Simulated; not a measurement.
# PbO (model cell, started as zinc blende): following an unstable mode, part 3 of 3

Which phase does PbO (model cell, started as zinc blende) fall into along its unstable mode, and how much energy does it gain?

DFT PBEsol, scalar-relativistic, plane waves, PAW.

So far. Step 5 (Energy along the mode, all amplitudes (two of the runs …): The lowest of the steps tried is at 0.32 Å, 12.8 meV/atom below the parent; the bottom of the well need not coincide with a step. Step 7 (The new phase in its own primitive cell): The largest force component left is 0.45 meV/Å and the pressure is 0.000 GPa, within the tolerances set. The cell now holds 20.22 Å³/atom. The relaxed cell has a, b, c = 3.982, 3.992, 5.089 Å (conventional setting).

The structure was built from a prototype and need not be the compound's stable phase.

### Step 8. Modes of the new phase, k-mesh 6×6×6

A relaxed structure may still be a saddle point, so its zone-centre modes are computed. The response to a homogeneous field gives the Born charges and the dielectric tensor, and its change with displacement the Raman tensors.

input.yaml

```yaml
crystal:
  lattice:
    - [3.9821147663, 0.0, 0.0]
    - [0.0, 3.9921390887, 0.0]
    - [0.0, 0.0, 5.0888381368]
  atoms:
    - { symbol: Pb, position: [0.5, 0.0, 0.2328284601] }
    - { symbol: Pb, position: [0.0, 0.5, 0.7671715399] }
    - { symbol: O, position: [0.5, 0.5, 0.0005319043] }
    - { symbol: O, position: [0.0, 0.0, 0.9994680957] }
kpoints:
  mp_grid: { grid: [6, 6, 6] }
hamiltonian:
  xc: pbesol
scf:
  occupations: { method: fixed }
output:
  eigenvalues: true
phonons:
  method: dfpt
  dielectric: true
  rigid_motions: translations
  raman: true
```

Launch:

```
$ dft run input.yaml --threads 4 --pin off --max-ram 7168MiB --backend cpu --events-out ev --progress --plain --runs-dir out
```

Numbers of over 12 decimals in the logs are rounded to 6 here.

What it wrote:

```text
[...]
Crystal: 4 atoms, lattice volume = 80.898 Å³
Basis set: ecut = 420 eV, 1601 PW (Γ), exchange–correlation on 60×60×72 points (8 copies of the dense FFT grid, shifted against one another)
Bands: 24, of which v1, the nominal top of the filled ones, is band 20 counted from 1 (19 counted from 0)
Symmetry: 8 space group operations
k-points: 112 of 216 (irreducible under 1 space group operation, time reversal used)
[...]
SCF iter   1: F=—  HF=-24630.934898 eV  |F-HF|=—  |Δ(HF+E_count)|=         —  Δρ=1.30e-2  dr2=1.34e-1  ethr=1.77e-3  ⟨swp⟩=5.0  Hψ=10203  notcnv=0  defer=218
[...]
SCF iter   9: F=-24630.909508 eV  HF=-24630.909508 eV  |F-HF|=3.64e-12  |Δ(HF+E_count)|=  3.38e-10  Δρ=2.26e-7  dr2=6.90e-11  ethr=1.00e-12  ⟨swp⟩=8.7  Hψ=20878  notcnv=0
SCF 1 converged in 9 iterations: F = -24630.909508 eV  dr2 = 6.90e-11
[...]
DFPT response loops at Γ: preconditioner auto → Resta (q_TF=auto, 2.426 Å⁻¹)  ε∞=6.9 (no band partly filled); β = 1.00, the filter's whole step (`scf.mixing.beta` (0.50) is not read by the response loops at its default; to damp them type it under 1.00, their step now; it binds the ground state too); Broyden in place of MSR1
── the response to a field inside a basis, on 12×12×10 k-points: an SCF that follows is theirs, and a resumed run solves both again ──
Bands: 21, of which v1, the nominal top of the filled ones, is band 20 counted from 1 (19 counted from 0)
k-points: 180
[...]
Eigensolver: Dense (180 Hₖ)
SCF iter   1: F=—  HF=-24630.902987 eV  |F-HF|=—  |Δ(HF+E_count)|=         —  Δρ=3.85e-4  dr2=2.20e-5  ethr=1.00e-1
[...]
SCF iter   6: F=-24630.902993 eV  HF=-24630.902993 eV  |F-HF|=5.09e-11  |Δ(HF+E_count)|=  4.95e-10  Δρ=2.11e-7  dr2=4.95e-11  ethr=1.30e-12
SCF 1 converged in 6 iterations: F = -24630.902993 eV  dr2 = 4.95e-11
[...]
WARN: field response: ε∞ stands inside a basis, on 12×12×10 points; the force constants stand on the 6×6×6 k-mesh, whose period is 12.34 times the interband length at k = (-0.5000, -0.5000, 0.0000), direct gap 2.274 eV, under 14: take them and everything formed from them as unconverged, and compare with a denser kpoints.mp_grid
SCF converged after 9 iterations
Free energy (F): -24630.909508 eV
[...]
Internal energy: -24630.909508 eV  (E = F + TS)
E sigma→0 (E₀):  -24630.909508 eV
Fermi energy:    8.131247 eV
[...]
--- Band table (eV; the first three rows and the last of 112) ---
  k-point 0: bands = [... 16 lower, 6.4462, 6.4741, 6.4748, 8.1312, 10.3811, 13.3824, 13.8040, 13.8350]
  k-point 1: bands = [... 16 lower, 6.4376, 6.4687, 6.4691, 7.9794, 10.1887, 13.1064, 13.1365, 13.2867]
  k-point 2: bands = [... 16 lower, 6.4189, 6.4554, 6.4559, 7.5258, 10.0063, 12.4279, 12.4583, 12.7040]
  k-point 111: bands = [... 16 lower, 5.9491, 5.9491, 7.1054, 7.1054, 11.5956, 11.5956, 12.7025, 12.7025]
--- Phonons (Γ-DFPT): 6 representative perturbations + reference, on 112 of 216 k-points (Σ response iterations 22) ---
  k mesh reduced under 1 symmetry operation, with k and −k counted as one. Each operation leaves every solved perturbation unchanged. A smaller set is not considered because the run solves the response to a homogeneous field
  ASR residual: 1.206e-4 → 0.000e0 eV/Å²; symmetrization residual: 5.645e-6 eV/Å²
  ASR residual per site (eV/Å²): 2.07e-5 2.07e-5 1.21e-4 1.21e-4
  Γ frequencies (cm⁻¹): 0.00 0.00 0.00 81.88 81.89 145.85 252.90 254.16 340.48 389.73 405.64 405.91
  ε∞ (high-frequency dielectric tensor):
        6.688357     0.000000     0.000000
        0.000000     6.695191     0.000000
        0.000000     0.000000     6.169638
  ε⁰ (static dielectric tensor: ions relaxed, cell fixed):
       19.239412    -0.000000    -0.000000
       -0.000000    19.404651     0.000000
       -0.000000     0.000000     8.889355
  ε⁰ − ε∞ (ionic part):
       12.551056    -0.000000    -0.000000
       -0.000000    12.709461     0.000000
       -0.000000     0.000000     2.719717
  softest optical mode at Γ: 81.88 cm⁻¹; the repairs (sum rule, projections) moved no ω² at Γ by more than (1.79 cm⁻¹)²
  Born effective charges Z* (e; rows j = field, columns β = displacement):
    site 0:
         3.14616    0.00000    0.00000
        -0.00000    3.15035    0.00000
         0.00000    0.00000    2.24577
    site 1:
         3.14616    0.00000    0.00000
        -0.00000    3.15035    0.00000
         0.00000    0.00000    2.24577
    site 2:
        -3.14616    0.00000    0.00000
         0.00000   -3.15035    0.00000
         0.00000    0.00000   -2.24577
    site 3:
        -3.14616    0.00000    0.00000
         0.00000   -3.15035    0.00000
         0.00000    0.00000   -2.24577
  Z* charge neutrality: 2.401e-3 e pre-enforcement
  solved inside a basis spanned on kpoints, on 12×12×10 k-points transformed towards the longest dipole: ε∞ is read to err by 1.9e-2, Z* by 1.6e-2 e (field_mesh: kpoints solves on kpoints); Z* is corrected for what the basis lacks
  Raman tensors (in the event stream and the table raman_tensors.tsv): an entry may err by 6.4e-2 Å², one of the second-order susceptibility by 5.3e-20 pm/V (basis, points and sum rule); their sum over the sites missed zero by 3.553e-15 Å² ahead of its enforcement
  optical modes at Γ without the LO–TO term, one row a degenerate level:
      ω (cm⁻¹)  modes    IR ((D/Å)²/amu)  static Raman (Å⁴/amu)  depolarisation
         81.88      1             0.0000                 6.8226           0.750
         81.89      1             0.0000                 6.7509           0.750
        145.85      1             0.0000               201.0523           0.000
        252.90      1            30.8333                 0.0000               —
        254.16      1            30.7513                 0.0000               —
        340.48      1             0.0000               178.0356           0.750
        389.73      1            15.6687                 0.0000               —
        405.64      1             0.0000                16.0958           0.750
        405.91      1             0.0000                16.5514           0.750
  optical modes at Γ + LO–TO along q̂ = [1.0000, 0.0000, 0.0000]:
      ω (cm⁻¹)  modes    IR ((D/Å)²/amu)  static Raman (Å⁴/amu)  depolarisation
         81.88      1             0.0000                 6.8226           0.750
         81.89      1             0.0000                 6.7509           0.750
        145.85      1             0.0000               201.0523           0.000
        252.90      1            30.8333                 0.0000               —
        340.48      1             0.0000               178.0356           0.750
        389.73      1            15.6687                 0.0000               —
        405.64      1             0.0000                16.0958           0.750
        405.91      1             0.0000                16.5514           0.750
        431.06      1            30.7513                 0.0000               —
  optical modes at Γ + LO–TO along q̂ = [0.0000, 1.0000, 0.0000]:
      ω (cm⁻¹)  modes    IR ((D/Å)²/amu)  static Raman (Å⁴/amu)  depolarisation
         81.88      1             0.0000                 6.8226           0.750
         81.89      1             0.0000                 6.7509           0.750
        145.85      1             0.0000               201.0523           0.000
        254.16      1            30.7513                 0.0000               —
        340.48      1             0.0000               178.0356           0.750
        389.73      1            15.6687                 0.0000               —
        405.64      1             0.0000                16.0958           0.750
        405.91      1             0.0000                16.5514           0.750
        430.55      1            30.8333                 0.0000               —
  optical modes at Γ + LO–TO along q̂ = [0.0000, 0.0000, 1.0000]:
      ω (cm⁻¹)  modes    IR ((D/Å)²/amu)  static Raman (Å⁴/amu)  depolarisation
         81.88      1             0.0000                 6.8226           0.750
         81.89      1             0.0000                 6.7509           0.750
        145.85      1             0.0000               201.0523           0.000
        252.90      1            30.8333                 0.0000               —
        254.16      1            30.7513                 0.0000               —
        340.48      1             0.0000               178.0356           0.750
        405.64      1             0.0000                16.0958           0.750
        405.91      1             0.0000                16.5514           0.750
        467.81      1            15.6687                 0.0000               —
```

The job ended after 4.3 min (4 threads of Intel Xeon 6975P-C (Granite Rapids), shared host; peak memory 2.8 GiB; 17 min of CPU time).

Numbers from this step:

* sum-rule residual before enforcement: 1.21e-4 eV/Å²
* miss of the charge sum rule: 0.002401 e
* estimated error of the dielectric tensor: 0.01947
* estimated error of the Born charges: 0.01636 e
* point group: mmm
* highest optical mode at the zone centre (no LO-TO term): 405.9 cm⁻¹
* lowest optical zone-centre mode: 81.88 cm⁻¹
* mean high-frequency dielectric constant: 6.518
* largest Born charge (third of the trace): 2.847 e
* mean static dielectric constant: 15.84
* top of the zone-centre spectrum with the field: 467.8 cm⁻¹

Without the LO-TO term. Patterns of degenerate modes are one choice out of their space. Modes at Γ, with each element's share of the kinetic energy:

```csv
mode,frequency (cm⁻¹),symmetry,Pb %,O %
1,0.0,acoustic,93,7
2,0.0,acoustic,93,7
3,0.0,acoustic,93,7
4,81.9,not assigned,99,1
5,81.9,not assigned,99,1
6,145.8,Ag,100,0
7,252.9,B2u,7,93
8,254.2,B3u,7,93
9,340.5,Ag,0,100
10,389.7,B1u,7,93
11,405.6,B2g,1,99
12,405.9,B3g,1,99
```

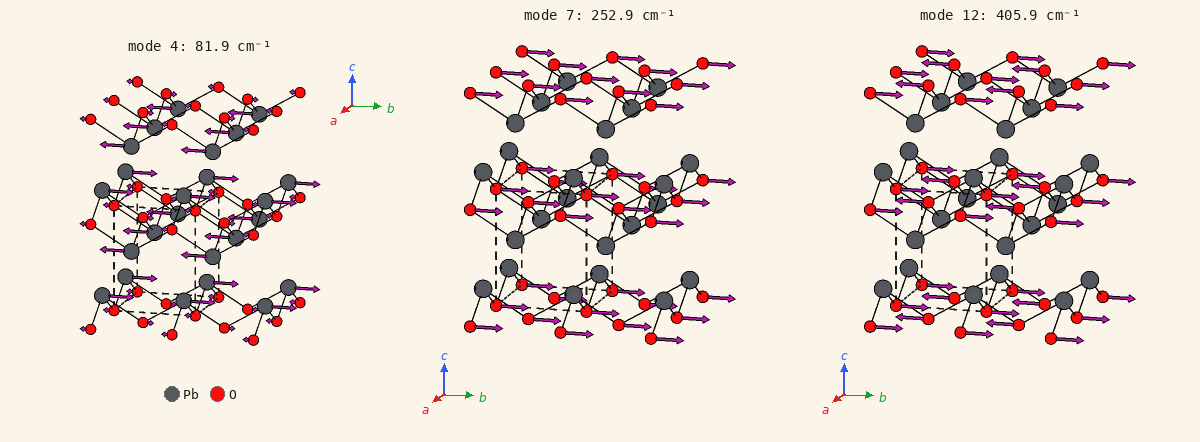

Displacement patterns of modes 4, 7 and 12 at Γ; arrows are exaggerated. 2×2×2 cells are drawn. Some periodic images of atoms are drawn too.

Optical modes at the zone centre, without and with the macroscopic field of the longitudinal modes; each column is sorted by frequency, so a row need not hold one and the same mode. Modes with and without the field, by row:

```csv
rank among optical modes,no field (cm⁻¹),"q along (1, 0, 0) (cm⁻¹)","q along (0, 1, 0) (cm⁻¹)","q along (0, 0, 1) (cm⁻¹)"
1,81.9,81.9,81.9,81.9
2,81.9,81.9,81.9,81.9
3,145.8,145.8,145.8,145.8
4,252.9,252.9,254.2,252.9
5,254.2,340.5,340.5,254.2
6,340.5,389.7,389.7,340.5
7,389.7,405.6,405.6,405.6
8,405.6,405.9,405.9,405.9
9,405.9,431.1,430.6,467.8
```

Born charge (rows field, columns displacement) (e), principal values of the symmetric part by kind of site:

```csv
atom,atoms with these values,low,middle,high,mean
Pb1,2,2.25,3.15,3.15,2.85
O3,2,-3.15,-3.15,-2.25,-2.85
```

In full for Pb1:

```
3.15 0.00 0.00
0.00 3.15 0.00
0.00 0.00 2.25
```

High-frequency dielectric tensor:

```
6.69 0.00 0.00
0.00 6.70 0.00
0.00 0.00 6.17
```

Static dielectric tensor (ions relaxed, fixed cell):

```
19.24  0.00  0.00
 0.00 19.40  0.00
 0.00  0.00  8.89
```

Transverse modes. Infrared lines, with heights relative to the strongest:

```csv
position (cm⁻¹),lines merged,relative intensity
82,2,0.0
146,1,0.0
253,1,100
254,1,100
340,1,0.0
390,1,51
406,2,0.0
```

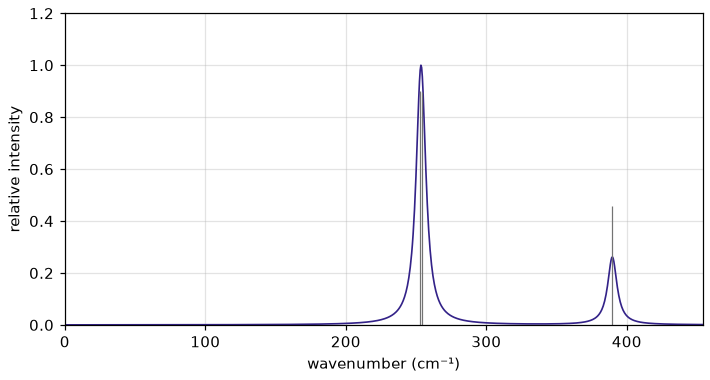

The infrared spectrum, broadened with Lorentzians of width 8 cm⁻¹; bars mark the lines.

Activity x (w_L - w)^4 (n + 1)/w, 532 nm, 300 K; the tensors are static ones, while 532 nm light lies above the computed direct gap, where resonance would change the heights; modes without the macroscopic field alone. Lines of the Raman spectrum (strongest = 100):

```csv
position (cm⁻¹),lines merged,relative intensity
82,2,19
146,1,100
253,1,0.0
254,1,0.0
340,1,23
390,1,0.0
406,2,3.2
```

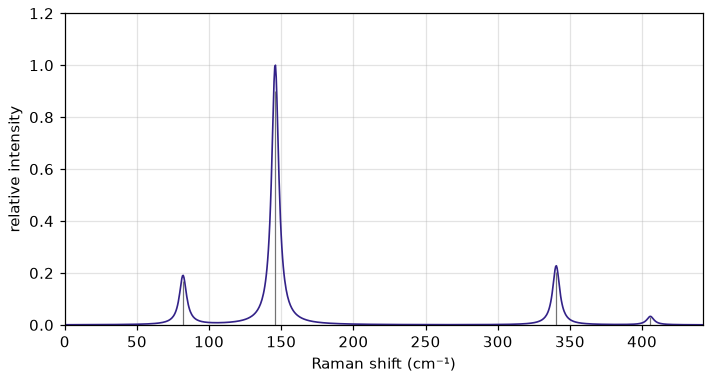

The Raman spectrum, broadened with Lorentzians of width 6 cm⁻¹; bars mark the lines.

Before it was imposed, the acoustic sum rule was missed by 1.2e-4 eV/Å² and the charge sum rule by 0.0024 e. Small misses are needed for a sound result but don't prove that mesh and cutoff are converged. The lowest optical mode is real, 81.9 cm⁻¹.

The log warns of the k mesh: “the force constants stand on the 6×6×6 k-mesh, whose period is 12.34 times the interband length at k = (-0.5000, -0.5000, 0.0000), direct gap 2.274 eV, under 14: take them and everything formed from them as unconverged”.

### Step 9. What came out

```yaml
unstable_mode_of_the_parent: q = (0, -0.5, -0.5), 141i cm⁻¹
depth_at_the_lowest_point_sampled: 12.8 meV/atom
largest_atomic_shift_at_that_point: 0.32 Å
space_group_reached_within_0p01_a: Pmmn
energy_gained_over_the_parent_first_relaxation_on_the_mesh_of_the_frozen_mode: 242 meV/atom
volume_per_atom_phase_reached: 20.2 Å³
gap_on_the_k_mesh_phase_reached: 1.25 eV
lowest_optical_zone_centre_mode_phase_reached: 81.9 cm⁻¹
highest_optical_mode_at_the_zone_centre_no_lo_to_term_phase_reached: 406 cm⁻¹
```

In words: Along this mode the structure falls into Pmmn, 242 meV/atom below the parent. At the parent's cell the well is 12.80 meV/atom deep on the steps tried, with its lowest point at a shift of 0.32 Å. Relaxing atoms and cell changes the gain by +229.39 meV/atom against the lowest step (energies at zero smearing). Most of the total comes from this relaxation. The new phase has no imaginary mode at the zone centre of its cell; other wavevectors were not checked. Of the 4 patterns followed to their end from this parent, this one reaches the lowest energy. Each path keeps the symmetry of its pattern, so a lower phase may lie along a pattern not tried. With the field response the log warns that the k mesh is coarse for the force constants too, so the frequencies may not be converged. The program warns that the interpolation holds no quadrupole term, so branches close to Γ can be off in this crystal. Spin-orbit coupling is left out, which can matter for the heavy elements here. The starting cell was built on a prototype and not taken from a measurement, so the phase need not exist.

[Logs are printed without paths, hosts, clocks, repeated set-up lines and the standing remarks that a program may print on its own settings, such as how far it seeks lower states.]

[Hosts, paths, dates, database ids (printed as entryN), source tags and the programs' standing remarks are cut or masked in the printed files.]
